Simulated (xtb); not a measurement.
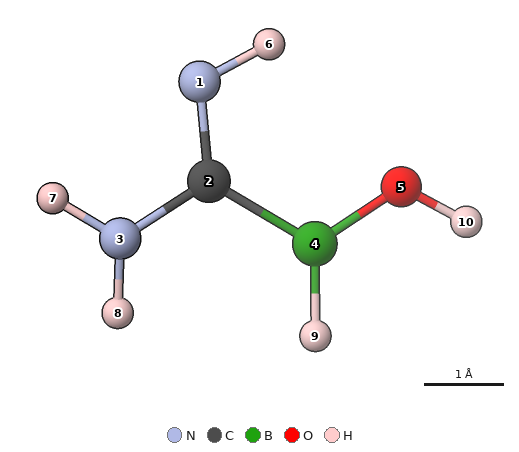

Figure 1. The input geometry (ball-and-stick view, seen on its broad side; atoms are numbered from 1 in the order of the input). Bond lengths as drawn: B–C 1.59 Å, B–H 1.18 Å, B–O 1.33 Å, C–N 1.28 to 1.37 Å, H–N 1.00 to 1.02 Å and H–O 0.96 Å.

## CH5BN2O: frequency calculation

- system: CH5BN2O, SMILES N=C(N)BO
- method: GFN2-xTB (xtb 6.7.1 later snapshot)

The geometry was optimised with GFN2-xTB.

## The input (start.xyz)
```
10

N     -1.52417    -0.08913    -0.71036
C     -0.44771    -0.35158    -0.06770
N     -0.36472    -1.58719     0.51882
B      0.77539     0.64513     0.15161
O      0.62617     1.87492    -0.33176
H     -1.54625     0.86375    -1.06186
H     -1.07943    -2.24849     0.25863
H      0.53674    -1.95280     0.76592
H      1.76396     0.29440     0.70174
H      1.34323     2.49959    -0.22214
```

Run on 1 thread of Arm Neoverse V2, 24 GiB of memory available, shared host.

Run as:
```bash
xtb start.xyz --ptb --raman --hess > start.out
```

## Output
```
* xtb version 6.7.1
   ID    Z sym.   atoms
    1    7 N      1, 3
    2    6 C      2
    3    5 B      4
    4    8 O      5
    5    1 H      6-10

           -------------------------------------------------
          |                Calculation Setup                |
           -------------------------------------------------

          program call               : xtb start.xyz --ptb --raman --hess
          coordinate file            : start.xyz
          omp threads                :                     1

           -------------------------------------------------
          |                 G F N 2 - x T B                 |
           -------------------------------------------------

      * Hamiltonian:
        H0-scaling (s, p, d)           1.850000    2.230000    2.230000
        zeta-weighting                 0.500000
      * Dispersion:
        s8                             2.700000
        a1                             0.520000
        a2                             5.000000
        s9                             5.000000
      * Repulsion:
        kExp                           1.500000    1.000000
        rExp                           1.000000
      * Coulomb:
        alpha                          2.000000
        third order                    shell-resolved
        anisotropic                    true
        a3                             3.000000
        a5                             4.000000
        cn-shift                       1.200000
        cn-exp                         4.000000
        max-rad                        5.000000

          ...................................................
          :                      SETUP                      :
          :.................................................:
          :  # basis functions                  25          :
          :  # atomic orbitals                  25          :
          :  # shells                           15          :
          :  # electrons                        28          :
          :  max. iterations                   250          :
          :  Hamiltonian                  GFN2-xTB          :
          :  restarted?                      false          :
          :  GBSA solvation                  false          :
          :  PC potential                    false          :
          :  electronic temp.          300.0000000     K    :
          :  accuracy                    1.0000000          :
          :  -> integral cutoff          0.2500000E+02      :
          :  -> integral neglect         0.1000000E-07      :
          :  -> SCF convergence          0.1000000E-05 Eh   :
          :  -> wf. convergence          0.1000000E-03 e    :
          :  Broyden damping             0.4000000          :
          :  net charge                          0          :
          :  unpaired electrons                  0          :
          ...................................................

 iter      E             dE          RMSdq      gap      omega  full diag
   1    -15.8873180 -0.158873E+02  0.752E+00    3.25       0.0  T
   2    -15.9902056 -0.102888E+00  0.488E+00    2.26       1.0  T
   3    -15.9957942 -0.558856E-02  0.224E+00    2.87       1.0  T
   4    -16.0048204 -0.902624E-02  0.677E-01    2.48       1.0  T
   5    -16.0083922 -0.357177E-02  0.307E-01    2.64       1.0  T
   6    -16.0082919  0.100332E-03  0.177E-01    2.62       1.0  T
   7    -16.0086304 -0.338529E-03  0.506E-02    2.60       1.0  T
   8    -16.0086344 -0.400191E-05  0.346E-02    2.58       1.0  T
   9    -16.0086476 -0.132167E-04  0.406E-03    2.59       7.8  T
  10    -16.0086475  0.902057E-07  0.279E-03    2.59      11.4  T
  11    -16.0086476 -0.100258E-06  0.297E-04    2.59     106.3  T
  12    -16.0086476  0.154639E-09  0.167E-04    2.59     189.5  T

   *** convergence criteria satisfied after 12 iterations ***

         #    Occupation            Energy/Eh            Energy/eV
      -------------------------------------------------------------
         1        2.0000           -0.6995090             -19.0346
       ...           ...                  ...                  ...
         8        2.0000           -0.5050069             -13.7419
         9        2.0000           -0.4693911             -12.7728
        10        2.0000           -0.4688190             -12.7572
        11        2.0000           -0.4556083             -12.3977
        12        2.0000           -0.4364117             -11.8754
        13        2.0000           -0.3701516             -10.0723
        14        2.0000           -0.3398005              -9.2464 (HOMO)
        15                         -0.2447612              -6.6603 (LUMO)
        16                         -0.1282450              -3.4897
        17                          0.0397582               1.0819
        18                          0.0795565               2.1648
        19                          0.1796412               4.8883
       ...                                ...                  ...
        25                          0.6180144              16.8170
      -------------------------------------------------------------
                  HL-Gap            0.0950393 Eh            2.5862 eV
             Fermi-level           -0.2922808 Eh           -7.9534 eV

 SCC (total)                   0 d,  0 h,  0 min,  0.003 sec
 SCC setup                      ...        0 min,  0.000 sec (  1.695%)
 Dispersion                     ...        0 min,  0.000 sec (  1.096%)
 classical contributions        ...        0 min,  0.000 sec (  0.187%)
 integral evaluation            ...        0 min,  0.000 sec ( 10.766%)
 iterations                     ...        0 min,  0.002 sec ( 60.807%)
 molecular gradient             ...        0 min,  0.001 sec ( 23.608%)
 printout                       ...        0 min,  0.000 sec (  1.522%)

         :::::::::::::::::::::::::::::::::::::::::::::::::::::
         ::                     SUMMARY                     ::
         :::::::::::::::::::::::::::::::::::::::::::::::::::::
         :: total energy             -15.836627734243 Eh    ::
         :: gradient norm              0.000077989459 Eh/a0 ::
         :: HOMO-LUMO gap              2.586150424255 eV    ::
         ::.................................................::
         :: SCC energy               -16.008644848138 Eh    ::
         :: -> isotropic ES            0.063853145685 Eh    ::
         :: -> anisotropic ES          0.004574056001 Eh    ::
         :: -> anisotropic XC          0.008462695018 Eh    ::
         :: -> dispersion             -0.004601083252 Eh    ::
         :: repulsion energy           0.172017113896 Eh    ::
         :: add. restraining           0.000000000000 Eh    ::
         :: total charge              -0.000000000000 e     ::
         :::::::::::::::::::::::::::::::::::::::::::::::::::::

           -------------------------------------------------
          |                Numerical Hessian                |
           -------------------------------------------------
step length          :   0.00500
SCC accuracy         :   0.30000
Hessian scale factor :   1.00000
frozen atoms in %    :   0.00000    0
RMS gradient         :   0.00008
estimated CPU  time      0.00 min
Hessian matrix computed using GFN2-xTB.

           -------------------------------------------------
          |                      P T B                      |
           -------------------------------------------------

                              @@@ @

Calculating vibrational intensities using PTB ...
estimated CPU  time      0.03 min
... done.

writing file <hessian>, containing the non-mass-weighted Hessian matrix in atomic units (Eₕ/Bohr²).

 projected vibrational frequencies (cm⁻¹)
eigval :       -0.00    -0.00    -0.00     0.00     0.00     0.00
eigval :       57.26   197.08   333.86   363.98   409.69   526.72
eigval :      573.29   677.86   761.83   801.91   833.98   962.70
eigval :     1053.61  1106.94  1149.48  1314.78  1381.57  1468.31
eigval :     1636.86  2498.58  3370.43  3455.80  3539.70  3605.12
           -------------------------------------------------
          |                Property Printout                |
           -------------------------------------------------

    * Orbital Energies and Occupations

         #    Occupation            Energy/Eh            Energy/eV
      -------------------------------------------------------------
         1        2.0000           -0.6995075             -19.0346
         2        2.0000           -0.6310381             -17.1714
         3        2.0000           -0.6060315             -16.4910
         4        2.0000           -0.5901994             -16.0601
         5        2.0000           -0.5515939             -15.0096
         6        2.0000           -0.5349456             -14.5566
         7        2.0000           -0.5321957             -14.4818
         8        2.0000           -0.5050060             -13.7419
         9        2.0000           -0.4693913             -12.7728
        10        2.0000           -0.4688182             -12.7572
        11        2.0000           -0.4556085             -12.3977
        12        2.0000           -0.4364111             -11.8754
        13        2.0000           -0.3701521             -10.0724
        14        2.0000           -0.3398000              -9.2464 (HOMO)
        15                         -0.2447596              -6.6602 (LUMO)
        16                         -0.1282438              -3.4897
        17                          0.0397580               1.0819
        18                          0.0795576               2.1649
        19                          0.1796416               4.8883
        20                          0.2076063               5.6493
        21                          0.2412444               6.5646
        22                          0.3057936               8.3211
        23                          0.3609104               9.8209
        24                          0.5250745              14.2880
        25                          0.6180155              16.8171
      -------------------------------------------------------------
                  HL-Gap            0.0950404 Eh            2.5862 eV
             Fermi-level           -0.2922798 Eh           -7.9533 eV

     #   Z          covCN         q      C6AA      α(0)
     1   7          1.791    -0.376    30.658     8.201
     2   6          2.717     0.088    26.016     8.350
     3   7          2.652    -0.272    27.025     7.721
     4   5          2.621     0.321    17.090     6.993
     5   8          1.594    -0.412    21.122     6.202
     6   1          0.860     0.136     1.503     1.920
     7   1          0.860     0.182     1.204     1.719
     8   1          0.861     0.158     1.346     1.818
     9   1          0.934    -0.128     6.659     4.035
    10   1          0.806     0.303     0.711     1.325

 Mol. C6AA /au·bohr⁶  :        984.473210
 Mol. C8AA /au·bohr⁸  :      21944.696006
 Mol. α(0) /au        :         48.283274

Wiberg/Mayer (AO) data.
largest (>0.10) Wiberg bond orders for each atom

 ---------------------------------------------------------------------------
     #   Z sym  total        # sym  WBO       # sym  WBO       # sym  WBO
 ---------------------------------------------------------------------------
     1   7      2.983 --     2      1.746     6      0.955     3      0.176
     2   6      3.939 --     1      1.746     3      1.203     4      0.958
     3   7      3.314 --     2      1.203     8      0.957     7      0.945
                             1      0.176
     4   5      3.329 --     5      1.329     2      0.958     9      0.953
     5   8      2.262 --     4      1.329    10      0.884
     6   1      0.982 --     1      0.955
     7   1      0.966 --     3      0.945
     8   1      0.975 --     3      0.957
     9   1      0.984 --     4      0.953
    10   1      0.907 --     5      0.884
 ---------------------------------------------------------------------------

Topologies differ in total number of bonds
Writing topology from bond orders to xtbtopo.mol

molecular dipole:
                 x           y           z       tot (Debye)
 q only:        0.915      -0.023       0.327
   full:        1.439       0.255       0.318       3.801
molecular quadrupole (traceless):
                xx          xy          yy          xz          yz          zz
 q only:       -3.014       2.829       5.810      -1.298      -0.921      -2.796
  q+dip:       -3.601       3.214       7.925      -1.100      -1.018      -4.323
   full:       -4.594       2.929       7.967      -2.203      -0.587      -3.373

           -------------------------------------------------
          |               Frequency Printout                |
           -------------------------------------------------
 projected vibrational frequencies (cm⁻¹)
eigval :       -0.00    -0.00    -0.00     0.00     0.00     0.00
eigval :       57.26   197.08   333.86   363.98   409.69   526.72
eigval :      573.29   677.86   761.83   801.91   833.98   962.70
eigval :     1053.61  1106.94  1149.48  1314.78  1381.57  1468.31
eigval :     1636.86  2498.58  3370.43  3455.80  3539.70  3605.12
 reduced masses (amu)
    1:      6.25    2:      4.57    3:      6.74    4:      6.10    5:      4.82    6:      5.24
    7:      2.70    8:      4.07    9:      1.50   10:      1.59   11:      2.51   12:      3.07
   13:      1.30   14:      1.76   15:      2.43   16:      1.36   17:      1.23   18:      1.08
   19:      1.50   20:      1.57   21:      1.61   22:      4.10   23:      2.26   24:      1.47
   25:      8.96   26:      1.08   27:      1.07   28:      1.04   29:      1.09   30:      1.07
 IR intensities (km·mol⁻¹)
    1:      2.13    2:      0.97    3:      0.79    4:      3.45    5:      4.79    6:      4.09
    7:      1.24    8:      0.54    9:     45.97   10:    139.82   11:     51.16   12:     23.48
   13:    124.82   14:     62.26   15:     18.04   16:    272.05   17:      2.18   18:     89.51
   19:     18.99   20:     18.12   21:    301.25   22:    208.85   23:     21.76   24:     50.74
   25:    151.52   26:    230.78   27:      4.27   28:     62.64   29:     43.32   30:    202.32
 Raman intensities (Ä⁴*amu⁻¹)
    1:      0.35    2:      2.03    3:      0.24    4:      0.90    5:      1.52    6:      0.71
    7:      0.27    8:      0.71    9:      0.60   10:      1.29   11:      1.05   12:      0.55
Molecule has no symmetry elements
It seems to be the C1 point group
   13:      2.21   14:      3.11   15:     13.42   16:      1.20   17:      2.14   18:      7.18
   19:      3.53   20:      3.44   21:      2.80   22:      0.76   23:      3.97   24:      3.42
   25:     20.24   26:    137.34   27:     52.78   28:    111.39   29:     39.71   30:     66.85
 output can be read by thermo (or use thermo option).
 writing <g98.out> molden fake output.
 recommended (thermochemical) frequency scaling factor: 1.0
           -------------------------------------------------
          |             Thermodynamic Functions             |
           -------------------------------------------------

c1  symmetry found (for desy threshold:  0.10E+00) used in thermo

          ...................................................
          :                      SETUP                      :
          :.................................................:
          :  # frequencies                          24      :
          :  # imaginary freq.                       0      :
          :  linear?                             false      :
          :  only rotor calc.                    false      :
          :  symmetry                               c1      :
          :  rotational number                       1      :
          :  scaling factor                  1.0000000      :
          :  rotor cutoff                   50.0000000 cm⁻¹ :
          :  imag. cutoff                  -20.0000000 cm⁻¹ :
          :.................................................:

    mode    ω/cm⁻¹     T·S(HO)/kcal·mol⁻¹    T·S(FR)/kcal·mol⁻¹   T·S(vib)
   ------------------------------------------------------------------------
       1     57.26    -1.35643 ( 63.23%)    -1.01568 ( 36.77%)    -1.23115
       2    197.08    -0.64407 ( 99.59%)    -0.65003 (  0.41%)    -0.64409
   ------------------------------------------------------------------------

   temp. (K)  partition function   enthalpy   heat capacity  entropy
                                   cal/mol     cal/K/mol   cal/K/mol   J/K/mol
 298.15  VIB   15.6                 2067.203     14.810     11.979
         ROT  0.831E+05              888.727      2.981     25.491
         INT  0.130E+07             2955.930     17.791     37.470
         TR   0.186E+26             1481.212      4.968     38.734
         TOT                        4437.1425    22.7593    76.2037   318.8364

       T/K    H(0)-H(T)+PV         H(T)/Eh          T*S/Eh         G(T)/Eh
   ------------------------------------------------------------------------
    298.15    0.707104E-02    0.801577E-01    0.362068E-01    0.439509E-01
   ------------------------------------------------------------------------

         :::::::::::::::::::::::::::::::::::::::::::::::::::::
         ::                  THERMODYNAMIC                  ::
         :::::::::::::::::::::::::::::::::::::::::::::::::::::
         :: total free energy         -15.792676869976 Eh   ::
         ::.................................................::
         :: total energy              -15.836627734497 Eh   ::
         :: zero point energy           0.073086676498 Eh   ::
         :: G(RRHO) w/o ZPVE           -0.029135811977 Eh   ::
         :: G(RRHO) contrib.            0.043950864521 Eh   ::
         :::::::::::::::::::::::::::::::::::::::::::::::::::::

           -------------------------------------------------
          | TOTAL ENERGY              -15.836627734497 Eh   |
          | TOTAL ENTHALPY            -15.756470021365 Eh   |
          | TOTAL FREE ENERGY         -15.792676869976 Eh   |
          | GRADIENT NORM               0.000077742492 Eh/α |
          | HOMO-LUMO GAP               2.586181707350 eV   |
           -------------------------------------------------

------------------------------------------------------------------------
------------------------------------------------------------------------
 total:
 *  cpu-time:     0 d,  0 h,  0 min,  1.720 sec
 * ratio c/w:     1.000 speedup
 SCF:
 *  cpu-time:     0 d,  0 h,  0 min,  0.003 sec
 * ratio c/w:     0.996 speedup
 analytical hessian:
 *  cpu-time:     0 d,  0 h,  0 min,  1.710 sec
 * ratio c/w:     1.000 speedup
```

## Standard error
```
normal termination of xtb
```

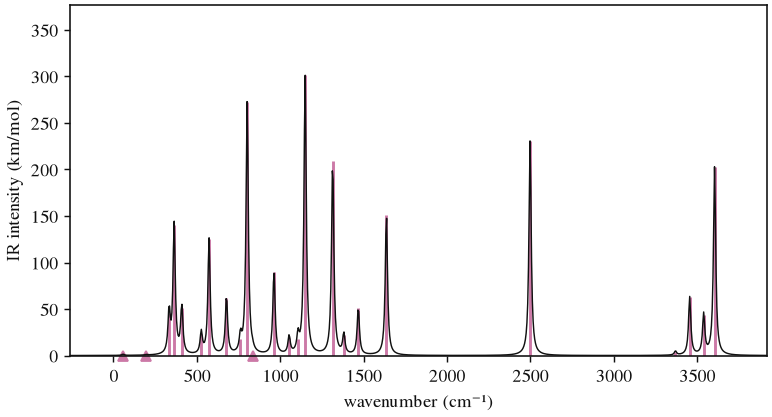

Figure 2. Harmonic infrared spectrum, unscaled: sticks (degenerate modes added up, dark ones marked on the axis) with a Lorentzian envelope of 16 cm⁻¹ full width, scaled to the tallest stick. 24 modes from 57 to 3605 cm⁻¹, none imaginary. The strongest line is at 1149 cm⁻¹ (301 km/mol).

## Summary

```tsv
quantity	value
outcome	converged
electrons treated	28
total energy	−15.836628 hartree
dispersion energy	−0.004601 hartree
basis functions	25
HOMO	−9.25 eV
LUMO	−6.66 eV
zero-point energy	0.073087 hartree
dipole moment	3.80 D
wavenumbers, lowest and highest	57 and 3605 cm⁻¹
wall time	1.8 s
peak memory	0.073 GiB
```
